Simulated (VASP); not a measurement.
# A slab model of 3 units of Li2O (111) on ZrC(111), part 3 of 4

How does 3 units of Li2O (111) on ZrC(111) behave as a surface?

VASP 6.6.1; PBEsol; plane waves and PAW (Zr_sv, C, Li, O).

So far. Step 3 (Going on with the relaxation): The run ended after 32 ionic steps, 0.033 eV below its first step, once the forces on the free atoms met EDIFFG = -0.03.

### Step 4. Vacuum level and density of states

A static run writes the electrostatic potential without exchange and correlation (LVHAR), which is flat in the vacuum and gives the level to count from. The dipole correction cancels the field that unlike faces would set up across the vacuum.

INCAR reads:

```
SYSTEM = Li6Zr4C3O3
PREC = Normal
ENCUT = 400
EDIFF = 1E-06
NELM = 120
ISMEAR = -1
SIGMA = 0.1
LREAL = Auto
ALGO = Fast
GGA = PS
NBANDS = 78
LORBIT = 11
LWAVE = .FALSE.
LCHARG = .TRUE.
IDIPOL = 3
LDIPOL = .TRUE.
DIPOL = 0.5 0.5 0.529
LVHAR = .TRUE.
LVACPOTAV = .TRUE.
LELF = .TRUE.
NEDOS = 1500
```

POSCAR reads:

```
Li6Zr4C3O3
1.0
    3.2668333300      0.0000000000      0.0000000000
   -1.6334166600      2.8291606500      0.0000000000
    0.0000000000      0.0000000000     35.4668112194
Zr C Li O
4 3 6 3
Direct
    0.6666666700      0.3333333300      0.2722232416
    0.3333333300      0.6666666700      0.3459011057
    0.0000000000      0.0000000000      0.4195484169
    0.6666666700      0.3333333300      0.4940754125
    0.0000000000      0.0000000000      0.3042313745
    0.6666666700      0.3333333300      0.3830130309
    0.3333333300      0.6666666700      0.4614924928
    0.0000000033      0.9999999967      0.5531655348
    0.3333333333      0.6666666667      0.5855333926
    0.6666666633      0.3333333367      0.6235931409
    0.0000000033      0.9999999967      0.6607518134
    0.3333333333      0.6666666667      0.6982150056
    0.6666666633      0.3333333367      0.7350734066
    0.6666666633      0.3333333367      0.5666658377
    0.3333333333      0.6666666667      0.6411413335
    0.0000000033      0.9999999967      0.7162368979
```

KPOINTS reads:

```
Automatic mesh
0
Gamma
12 12 1
0 0 0
```

The projector-augmented-wave data sets are Zr_sv, C, Li and O (PBE family, release 64).

The run is started by

```sh
mpirun -np 4 vasp_std
```

What it wrote:

```text
[banner, memory and clock lines left out]
running    4 mpi-ranks, on    1 nodes
 distrk:  each k-point on    4 cores,    1 groups
 distr:  one band on    1 cores,    4 groups

 POSCAR found type information on POSCAR ZrC LiO
 POSCAR found :  4 types and      16 ions
 [... a notice as in an earlier step ...]

 LDA part: xc-table for (Slater+PW92), standard interpolation
|                                                                             |
|           W    W    AA    RRRRR   N    N  II  N    N   GGGG   !!!           |
|           W    W   A  A   R    R  NN   N  II  NN   N  G    G  !!!           |
|           W    W  A    A  R    R  N N  N  II  N N  N  G       !!!           |
|           W WW W  AAAAAA  RRRRR   N  N N  II  N  N N  G  GGG   !            |
|           WW  WW  A    A  R   R   N   NN  II  N   NN  G    G                |
|           W    W  A    A  R    R  N    N  II  N    N   GGGG   !!!           |
|                                                                             |
|     The number of bands has been changed from the values supplied in        |
|     The orbitals not found in the WAVECAR file will be initialized with     |
|     random numbers, which is usually adequate. For correlated               |
|     calculations, however, you should redo the groundstate calculation.     |
|     I found NBANDS = 78. Now, NBANDS = 80.                                  |
|                                                                             |

 POSCAR, INCAR and KPOINTS ok, starting setup
 FFT: planning ... GRIDC
 FFT: planning ... GRID_SOFT
 FFT: planning ... GRID
 WAVECAR not read
 entering main loop
       N       E                     dE             d eps       ncg     rms          rms(c)
DAV:   1     0.575196023876E+03    0.57520E+03   -0.35642E+04  3336   0.775E+02
DAV:   2    -0.717396512775E+02   -0.64694E+03   -0.61723E+03  3664   0.260E+02
DAV:   3    -0.129050868457E+03   -0.57311E+02   -0.56354E+02  4328   0.628E+01
DAV:   4    -0.134957290245E+03   -0.59064E+01   -0.58576E+01  5176   0.156E+01
DAV:   5    -0.135246950048E+03   -0.28966E+00   -0.28961E+00  4304   0.273E+00    0.435E+01
RMM:   6    -0.485920441636E+03   -0.35067E+03   -0.15306E+02  4656   0.211E+01    0.737E+01
RMM:   7    -0.327678140436E+03    0.15824E+03   -0.25971E+01  4287   0.104E+01    0.435E+01
RMM:   8    -0.300443768083E+03    0.27234E+02   -0.35398E+01  4327   0.109E+01    0.608E+01
RMM:   9    -0.234235000865E+03    0.66209E+02   -0.93745E+00  4262   0.631E+00    0.469E+01
RMM:  10    -0.180174419011E+03    0.54061E+02   -0.49139E+00  4485   0.531E+00    0.362E+01
RMM:  11    -0.147961905992E+03    0.32213E+02   -0.55585E+00  4843   0.463E+00    0.276E+01
RMM:  12    -0.138617382061E+03    0.93445E+01   -0.13755E+00  4538   0.254E+00    0.189E+01
RMM:  13    -0.133138778074E+03    0.54786E+01   -0.10636E+00  4691   0.225E+00    0.201E+01
RMM:  14    -0.124772496260E+03    0.83663E+01   -0.34349E+00  4809   0.334E+00    0.115E+01
RMM:  15    -0.122447356255E+03    0.23251E+01   -0.45806E-01  4924   0.156E+00    0.110E+01
RMM:  16    -0.119162367096E+03    0.32850E+01   -0.69965E-01  4866   0.156E+00    0.769E+00
RMM:  17    -0.118185754952E+03    0.97661E+00   -0.23142E-01  4994   0.104E+00    0.694E+00
RMM:  18    -0.115503932547E+03    0.26818E+01   -0.86222E-01  4944   0.159E+00    0.398E+00
RMM:  19    -0.114484845552E+03    0.10191E+01   -0.62304E-01  4915   0.148E+00    0.281E+00
RMM:  20    -0.113853445247E+03    0.63140E+00   -0.15433E-01  5068   0.799E-01    0.197E+00
RMM:  21    -0.113408512606E+03    0.44493E+00   -0.10944E-01  5052   0.604E-01    0.106E+00
RMM:  22    -0.113180936494E+03    0.22758E+00   -0.91465E-02  4873   0.578E-01    0.501E-01
RMM:  23    -0.113164540006E+03    0.16396E-01   -0.52905E-02  5137   0.424E-01    0.644E-01
RMM:  24    -0.113290965917E+03   -0.12643E+00   -0.42200E-02  4872   0.363E-01    0.855E-01
RMM:  25    -0.113181886314E+03    0.10908E+00   -0.11197E-02  5230   0.195E-01    0.535E-01
RMM:  26    -0.113162751561E+03    0.19135E-01   -0.24468E-03  5309   0.107E-01    0.395E-01
RMM:  27    -0.113172734667E+03   -0.99831E-02   -0.34356E-03  4959   0.122E-01    0.447E-01
RMM:  28    -0.113148215453E+03    0.24519E-01   -0.15315E-02  5077   0.164E-01    0.193E-01
RMM:  29    -0.113145375172E+03    0.28403E-02   -0.12474E-03  5205   0.666E-02    0.173E-01
RMM:  30    -0.113144007597E+03    0.13676E-02   -0.31186E-04  5241   0.387E-02    0.132E-01
RMM:  31    -0.113143381143E+03    0.62645E-03   -0.20457E-04  5242   0.268E-02    0.978E-02
RMM:  32    -0.113142862482E+03    0.51866E-03   -0.24129E-04  5196   0.269E-02    0.954E-02
RMM:  33    -0.113142018929E+03    0.84355E-03   -0.11611E-04  5175   0.192E-02    0.892E-02
RMM:  34    -0.113141529219E+03    0.48971E-03   -0.12316E-04  4874   0.223E-02    0.615E-02
RMM:  35    -0.113141191359E+03    0.33786E-03   -0.95121E-05  5016   0.181E-02    0.594E-02
RMM:  36    -0.113141261606E+03   -0.70246E-04   -0.46437E-05  5000   0.108E-02    0.503E-02
RMM:  37    -0.113141401053E+03   -0.13945E-03   -0.16945E-04  5009   0.149E-02    0.269E-02
RMM:  38    -0.113141342678E+03    0.58375E-04   -0.10054E-04  4901   0.111E-02    0.119E-02
RMM:  39    -0.113141405484E+03   -0.62806E-04   -0.21687E-05  4378   0.543E-03    0.120E-02
WARNING in EDDRMM: call to ZHEGV failed, returncode =   6  3      6
RMM:  40    -0.113141413222E+03   -0.77379E-05   -0.26806E-05  4269   0.505E-03    0.969E-03
RMM:  41    -0.113141420436E+03   -0.72141E-05   -0.59423E-06  3968   0.363E-03    0.729E-03
RMM:  42    -0.113141421490E+03   -0.10538E-05   -0.86415E-06  3898   0.332E-03    0.411E-03
RMM:  43    -0.113141421033E+03    0.45737E-06   -0.24118E-06  3634   0.208E-03
|                                                                             |
|           W    W    AA    RRRRR   N    N  II  N    N   GGGG   !!!           |
|           W    W   A  A   R    R  NN   N  II  NN   N  G    G  !!!           |
|           W    W  A    A  R    R  N N  N  II  N N  N  G       !!!           |
|           W WW W  AAAAAA  RRRRR   N  N N  II  N  N N  G  GGG   !            |
|           WW  WW  A    A  R   R   N   NN  II  N   NN  G    G                |
|           W    W  A    A  R    R  N    N  II  N    N   GGGG   !!!           |
|                                                                             |
|     Did not find any points to average over, which means that no vacuum     |
|     field-free region was found. Please increase the size of  your cell     |
|     in the dimension of the dipole correction to obtain accurate            |
|     workfunction values.                                                    |
|                                                                             |

   1 F= -.11314142E+03 E0= -.11304971E+03  d E =-.183423E+00
|                                                                             |
|           W    W    AA    RRRRR   N    N  II  N    N   GGGG   !!!           |
|           W    W   A  A   R    R  NN   N  II  NN   N  G    G  !!!           |
|           W    W  A    A  R    R  N N  N  II  N N  N  G       !!!           |
|           W WW W  AAAAAA  RRRRR   N  N N  II  N  N N  G  GGG   !            |
|           WW  WW  A    A  R   R   N   NN  II  N   NN  G    G                |
|           W    W  A    A  R    R  N    N  II  N    N   GGGG   !!!           |
|                                                                             |
|     Did not find any points to average over, which means that no vacuum     |
|     field-free region was found. Please increase the size of  your cell     |
|     in the dimension of the dipole correction to obtain accurate            |
|     workfunction values.                                                    |
|                                                                             |
```

Run time: 1.8 min. Hardware: 4 MPI ranks of AMD EPYC 9R14 (Zen 4), shared host; peak memory 0.66 GiB; 7.3 min of CPU time.

OUTCAR, selected parts (step 4):

```text
The static configuration has the point symmetry C_3v.

 Found     19 irreducible k-points:

   k-points           NKPTS =     19   k-points in BZ     NKDIM =     19   number of bands    NBANDS=     80

   NELECT =      84.0000    total number of electrons

 dipolmoment           0.000000      0.000000     -0.138210 electrons x Angstroem

 E-fermi :   2.6208

 k-point     1 :       0.0000    0.0000    0.0000
  band No.  band energies     occupation
    ...
     38       0.2824      2.00000
     39       1.2910      2.00000
     40       1.2912      2.00000
     41       2.0558      1.99299
     42       2.5883      1.16146
     43       3.0573      0.02511
     44       3.5160      0.00026
     45       3.5160      0.00026
     46       3.8043      0.00001
     47       4.1306      0.00000
    ...

 k-point     2 :       0.0833   -0.0000    0.0000
  band No.  band energies     occupation
    ...
     38       0.4606      2.00000
     39       0.9089      2.00000
     40       1.2542      2.00000
     41       2.1226      1.98637
     42       2.7088      0.58664
     43       3.0026      0.04300
     44       3.2040      0.00585
     45       3.6500      0.00007
     46       3.8223      0.00001
     47       4.1992      0.00000
    ...

  Total        1.6860901      1.6860901     -2.4961387      0.0000000      0.0000000     -0.0000000
  in kB        8.2410897      8.2410897    -12.2003577      0.0000000      0.0000000     -0.0000000
  external PRESSURE =       1.4272739 kB  Pullay stress =       0.0000000 kB

 POSITION                                       TOTAL-FORCE (eV/Angst)
 -----------------------------------------------------------------------------------
      1.63342      0.94305      9.65489        -0.000000      0.000000      0.023020
     -0.00000      1.88611     12.26801         0.000000      0.000000     -0.023158
      0.00000      0.00000     14.88004        -0.000000      0.000000      0.015635
      1.63342      0.94305     17.52328         0.000000      0.000000     -0.011560
      0.00000      0.00000     10.79012        -0.000000      0.000000     -0.000202
      1.63342      0.94305     13.58425        -0.000000      0.000000     -0.005862
     -0.00000      1.88611     16.36767         0.000000      0.000000     -0.004953
     -1.63342      2.82916     19.61902        -0.000000      0.000000      0.020649
      0.00000      1.88611     20.76700         0.000000      0.000000     -0.004992
      1.63342      0.94305     22.11686        -0.000000      0.000000     -0.001575
     -1.63342      2.82916     23.43476        -0.000000      0.000000     -0.014151
      0.00000      1.88611     24.76346        -0.000000      0.000000      0.002498
      1.63342      0.94305     26.07071        -0.000000      0.000000     -0.004621
      1.63342      0.94305     20.09783         0.000000     -0.000000      0.004726
      0.00000      1.88611     22.73924         0.000000     -0.000000      0.003919
     -1.63342      2.82916     25.40264        -0.000000      0.000000      0.000628
 -----------------------------------------------------------------------------------
    total drift:                               -0.000216     -0.000209     -0.008143

  FREE ENERGIE OF THE ION-ELECTRON SYSTEM (eV)
  ---------------------------------------------------
  free  energy   TOTEN  =      -113.1414210326 eV

  energy  without entropy=     -112.9579975638  energy(sigma->0) =     -113.04970930

 total charge
# of ion       s       p       d       tot
------------------------------------------
    1        2.211   5.991   1.758   9.959
    2        2.180   6.045   1.701   9.926
    3        2.182   6.046   1.701   9.930
    4        2.201   6.015   1.763   9.979
    5        0.889   1.504   0.000   2.393
    6        0.887   1.507   0.000   2.394
    7        0.889   1.494   0.000   2.383
    8        0.146   0.314   0.000   0.460
    9        0.133   0.283   0.000   0.415
   10        0.132   0.277   0.000   0.409
   11        0.132   0.275   0.000   0.407
   12        0.133   0.276   0.000   0.409
   13        0.107   0.208   0.000   0.315
   14        1.560   3.479   0.000   5.039
   15        1.556   3.496   0.000   5.052
   16        1.558   3.473   0.000   5.031
--------------------------------------------------
tot         16.895  40.682   6.923  64.501

[... 6 parts as in an earlier step ...]

[... 6 further parts left out ...]
```

This step gave:

* electronic cycles: 43
* DOS at the Fermi level: 5.763 states/eV/cell
* work functions of the upper and lower face: 1.743, 4.461 eV

The density of states has structure finer than the step of the table below, so its rows give means over 2 eV, whole bins alone (the curve runs from -12.0 to 7.94 eV). Peaks (eV: height): total -4.4: 12.7, -2.7: 11.1, 4.3: 9.97, 6.4: 9.17; Zr s -4.1: 0.312, -3.3: 0.213, 6.4: 0.244, 7.8: 0.177; Zr p -9.7: 0.237, -4.0: 0.124, -2.7: 0.484, -0.1: 0.226; Zr d -2.7: 3.10, -0.1: 2.10, 4.8: 5.48, 6.4: 3.15; C s -9.8: 2.15.

Means over bins of 0.092 eV. Table of density of states by energy, zero at the Fermi level; means over each step; 7 of 10 lines; values in states/eV/cell:

| energy (eV) | total | Zr s | Zr p | Zr d | C s | C p | Li s |
| --- | --- | --- | --- | --- | --- | --- | --- |
| -10 | 2.82 | 0.101 | 0.135 | 0.247 | 1.19 | 0.00488 | 1.2e-4 |
| -8 | 0.125 | 0.00171 | 0.00860 | 0.00914 | 0.0559 | 3.1e-4 | 1.0e-5 |
| -6 | 2.99 | 0.0409 | 0.00744 | 0.0734 | 0.00256 | 0.0532 | 0.177 |
| -4 | 10.0 | 0.212 | 0.109 | 0.899 | 0.0227 | 0.842 | 0.160 |
| -2 | 5.23 | 0.0340 | 0.195 | 1.55 | 0.0128 | 1.26 | 0.00109 |
| 0 | 3.87 | 0.0317 | 0.104 | 1.49 | 0.00761 | 0.189 | 0.0221 |
| 2 | 4.95 | 0.0224 | 0.0433 | 1.91 | 0.0127 | 0.264 | 0.0737 |
| 4 | 8.60 | 0.0552 | 0.0405 | 4.09 | 0.0345 | 0.449 | 0.0941 |
| 6 | 6.90 | 0.138 | 0.0569 | 2.84 | 0.0981 | 0.404 | 0.109 |

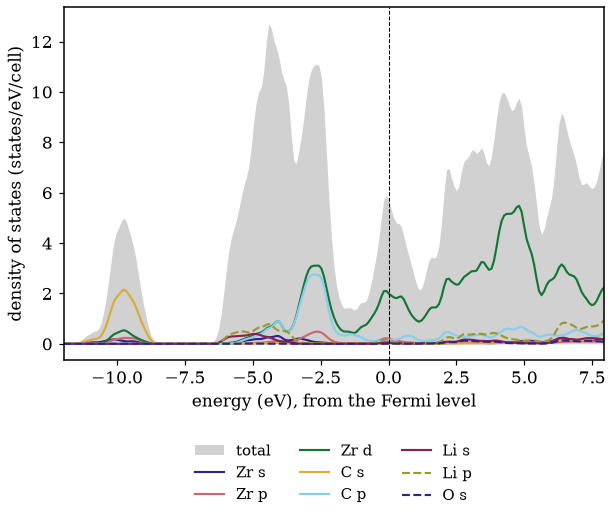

Density of states against energy.

The planar average of the electrostatic potential oscillates, so the rows of the table below give means over windows of 5 Å about each position, cut where the curve ends. Its maxima inside the range that stand out by 2 % of the span (Å: eV): 1.4: 4.46, 11.3: -4.61, 13.6: -5.90, 15.9: -4.34, 18.9: -0.516, 21.5: -1.72, 24.1: -1.55. Its minima: 9.7: -17.7, 12.3: -17.3, 14.9: -17.3, 17.5: -17.4, 20.1: -8.78, 22.7: -7.69, 25.3: -7.42.

Zero at the Fermi level. Planar average of the electrostatic potential against height; means over each step:

| height (Å) | planar average of the electrostatic potential (eV) |
| --- | --- |
| 0 | 3.40 |
| 5 | 4.39 |
| 10 | -8.25 |
| 15 | -10.2 |
| 20 | -5.44 |
| 25 | -3.47 |
| 30 | 1.59 |
| 35 | 1.75 |

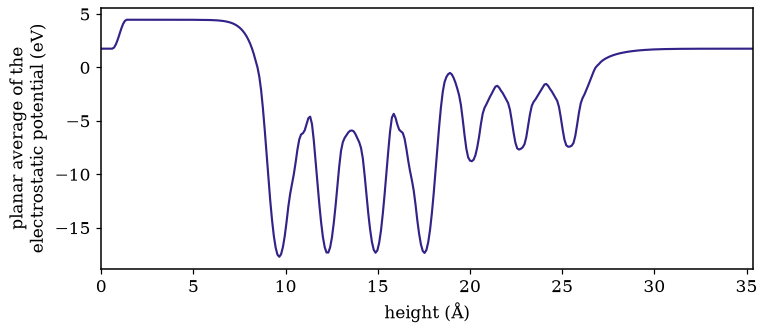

Planar average of the electrostatic potential against height.

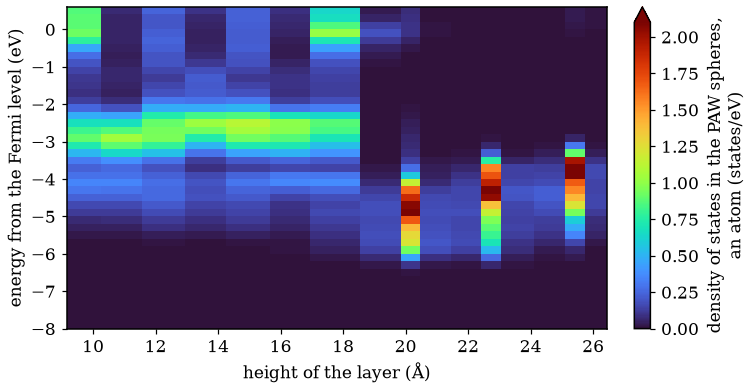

Density of states in the PAW spheres, an atom over height of the layer and energy from the Fermi level.

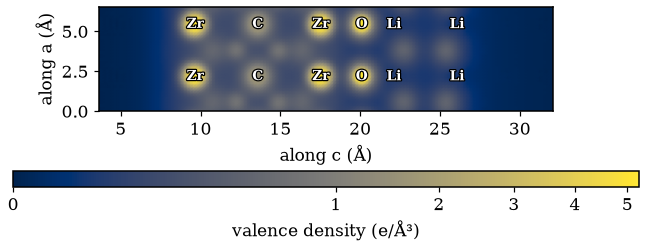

Valence density in the ca plane at fractional y = 0.333, with atoms of Zr and C and Li and O within 0.2 Å of it. It is the smooth field of the valence electrons, not physical close to the nuclei. The colour scale is stretched toward low values. The far vacuum is left out of the map.

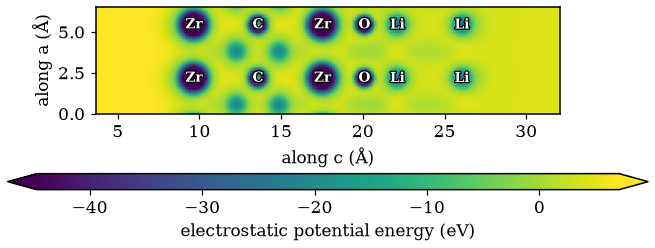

Electrostatic potential energy in the ca plane at fractional y = 0.333, with atoms of Zr and C and Li and O within 0.2 Å of it. With pseudopotentials it is smooth inside the atoms' cores, unlike the true potential. The far vacuum is left out of the map.

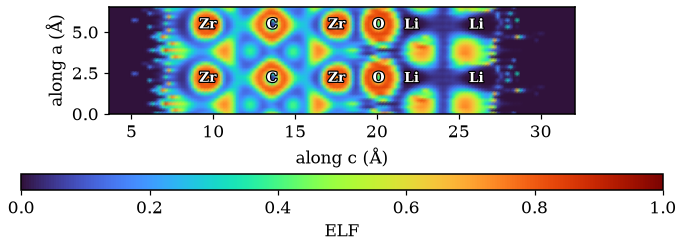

ELF in the ca plane at fractional y = 0.333, with atoms of Zr and C and Li and O within 0.2 Å of it. It is the smooth field of the valence electrons, not physical close to the nuclei. The far vacuum is left out of the map.

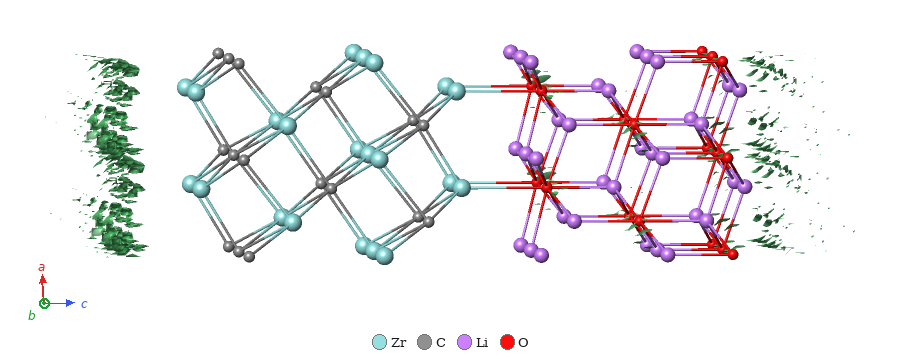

Surface of ELF = 0.85. 2×2×1 cells are drawn. Bonds to atoms that aren't drawn are left out.

The map of layer states is cut here 0.5 eV above the Fermi level, so it leaves out the states above that.

VASP counts the dipole in electrons times Å, so a positive number points the physical dipole along −c.

The program warns that it found no field-free vacuum at its default tolerance, so these levels carry more doubt.

On this mesh the fine structure of the density of states is sampling noise, and high empty states may be cut by the number of bands.

(Part 3 of 4 ends here.)

[Lines on the potential files, build, host, timing and source positions are cut from VASP's logs without a mark.]

[Logs are printed without paths, hosts, clocks, repeated set-up lines and the standing remarks that a program may print on its own settings, such as how far it seeks lower states.]

[Hosts, paths, dates, database ids (printed as entryN), source tags and the programs' standing remarks are cut or masked in the printed files.]

[Runs that stopped without an error message from VASP are left out.]

[In band tables of VASP the shares of atoms and orbitals are scaled to a sum of 1 inside the atoms' spheres.]
